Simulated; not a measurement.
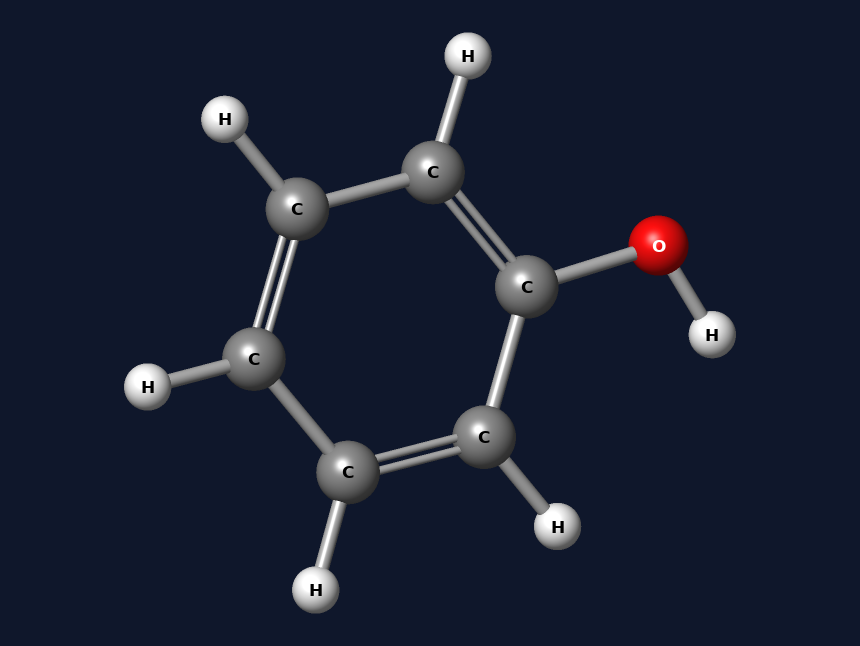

The picture shows a molecular structure as a ball-and-stick model. Multiple sticks mark multiple bonds (one Kekulé form).

The computed structure is the end point of a PBE0-D4/def2-TZVP optimisation.

What is the molecular formula?

C6H6O, 13 atoms: 6 carbon, 6 hydrogen and 1 oxygen.

Which point group does it belong to?

Cs.

How many bonds of each kind are drawn?

6 C–C, 5 C–H, 1 C–O, 1 O–H.

What is its SMILES?

Oc1ccccc1

More results for the same structure follow; atom numbers are the same in all pictures, views and colours differ.

**Vibrations**

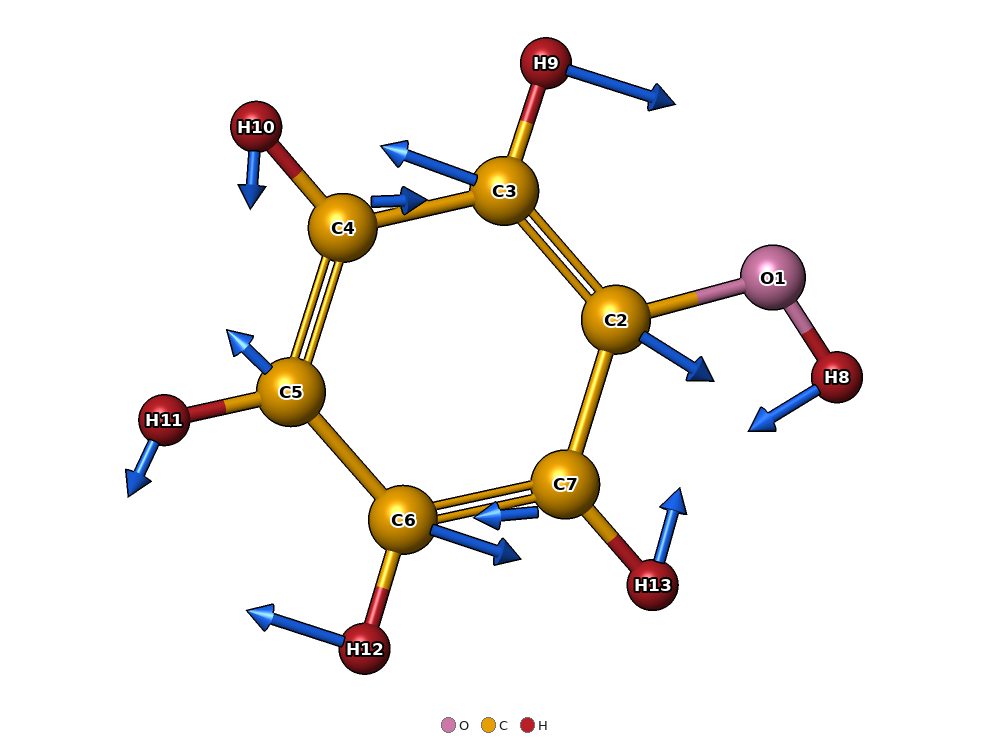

The arrows show one normal mode. Harmonic vibrations computed with RKS PBE0-D4/def2-TZVP at a stationary point of the same level.

Estimate its harmonic wavenumber.

1677 cm⁻¹; it is mode 27 of 33 counted from the lowest.

**Levels of theory compared**

Program: an electronic-structure code.

Tabulate vertical IP (eV) at these levels: B2PLYP (frozen core)/def2-TZVPP; B3LYP-D4/def2-TZVPP; CCSD(T)/CBS (MP2 limit from def2-TZVPP and def2-QZVPP plus CCSD(T) − MP2); PBE-D4/def2-TZVPP; PBE0-D4/def2-TZVPP; r2SCAN-D4/def2-TZVPP; ωB97M-V/def2-TZVPP; ωB97X-V/def2-TZVPP.

```
                                                                    level  vertical IP (eV)
                                          B2PLYP (frozen core)/def2-TZVPP              8.52
                                                      B3LYP-D4/def2-TZVPP              8.52
CCSD(T)/CBS (MP2 limit from def2-TZVPP and def2-QZVPP plus CCSD(T) − MP2)              8.78
                                                        PBE-D4/def2-TZVPP              8.41
                                                       PBE0-D4/def2-TZVPP              8.50
                                                     r2SCAN-D4/def2-TZVPP              8.40
                                                       ωB97M-V/def2-TZVPP              8.52
                                                       ωB97X-V/def2-TZVPP              8.51
```

**Dipole moment**

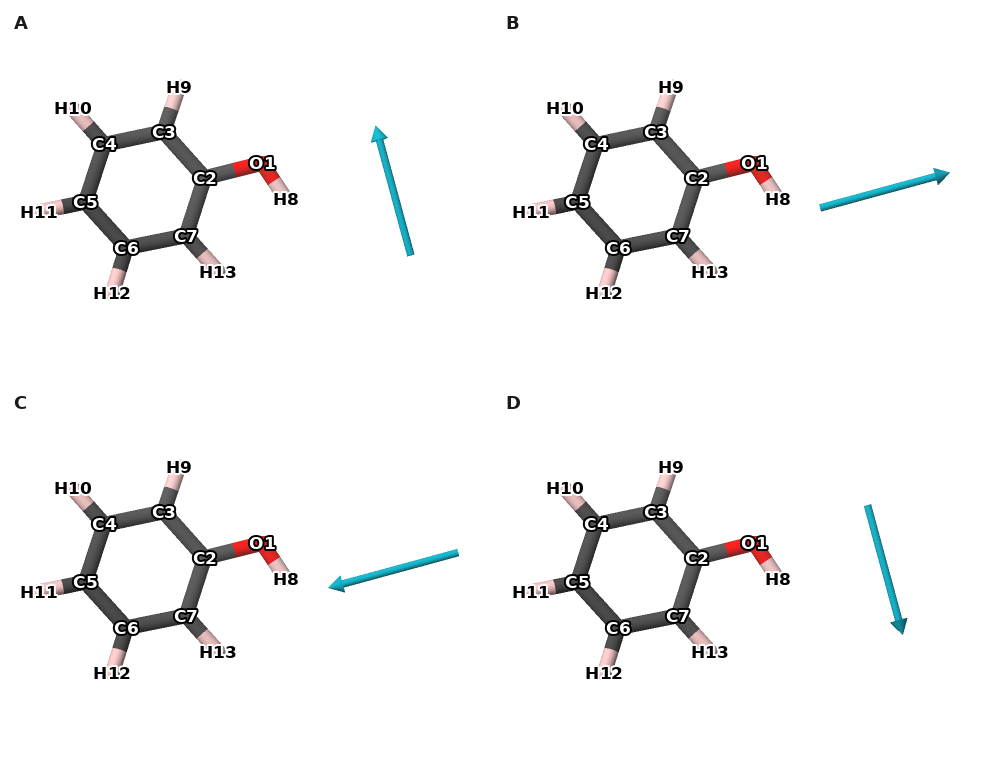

The same molecule four times, each with an arrow. Method: RKS B3LYP-D4/def2-TZVPP.

Which arrow points along the dipole moment, from the negative to the positive end?

D. The dipole moment is 1.29 D; it points from the side of H9, H10 to the side of H12, H13 (the outermost atoms at the two ends).

**Thermal motion**

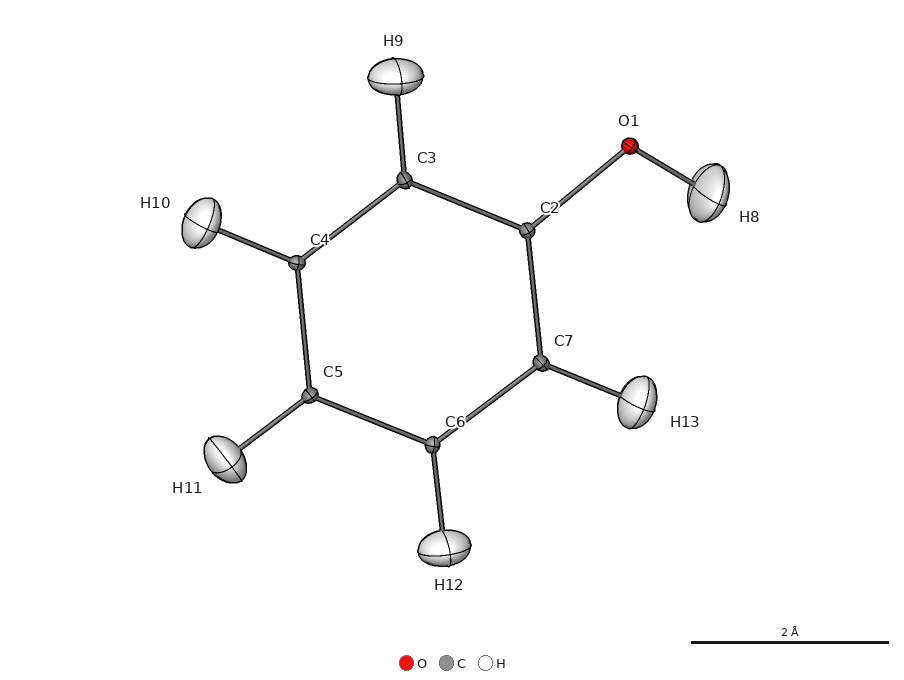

Displacement ellipsoids at the 50 % level, enlarged 1.5 times, from the internal vibrations of the free molecule (harmonic, no overall translation or rotation; no half-axis is drawn under 0.075 Å). Vibrations computed with RKS PBE0-D4/def2-TZVP. Temperature: 298 K.

Which atom moves most?

H8, with U_eq = 0.0299 Å².

Does H8 move more along its bond or across it?

Across it: the root-mean-square amplitude is 0.074 Å along the bond and up to 0.260 Å across, since bending and torsion are softer than stretching.

List U_eq and the three principal root-mean-square amplitudes for each kind of atom.

```tsv
atom	U_eq (Å²)	rms amplitudes (Å)
O1	0.0018	0.036, 0.038, 0.053
C2	0.0016	0.034, 0.035, 0.050
C3	0.0020	0.032, 0.039, 0.059
C4	0.0013	0.031, 0.037, 0.040
C5	0.0018	0.029, 0.038, 0.057
C6	0.0013	0.031, 0.037, 0.041
C7	0.0020	0.032, 0.040, 0.059
H8	0.0299	0.073, 0.131, 0.260
H9	0.0154	0.079, 0.122, 0.158
H10	0.0139	0.079, 0.117, 0.148
H11	0.0163	0.079, 0.116, 0.170
H12	0.0140	0.079, 0.117, 0.148
H13	0.0158	0.080, 0.120, 0.163
```

Time and hardware: 16 of the runs behind this (inputs of 13 atoms) took 3.1 to 74 s of wall time each (median 6.5 s), on one NVIDIA H100 GPU, with 2 threads of AMD EPYC 7R13. Of these: wB97X-V/def2-TZVPP single point, 3.4 s; PBE0-D4/def2-TZVPP single point, 6 s; PBE-D4/def2-TZVPP single point, 6.5 s; B3LYP-D4/def2-TZVPP single point, 8 s; PBE-D4/def2-TZVPP, 8.5 s; PBE0-D4/def2-TZVP vibrational analysis, 74 s. Launch command: `dft run in.yaml --threads 2 --pin off --events-out ev --progress --plain --max-ram 32768MiB --backend cuda --devices 0, --max-vram 18GiB`. Each time covers all that its run computed. The hosts and some GPUs were shared with other jobs. The program was a development build.
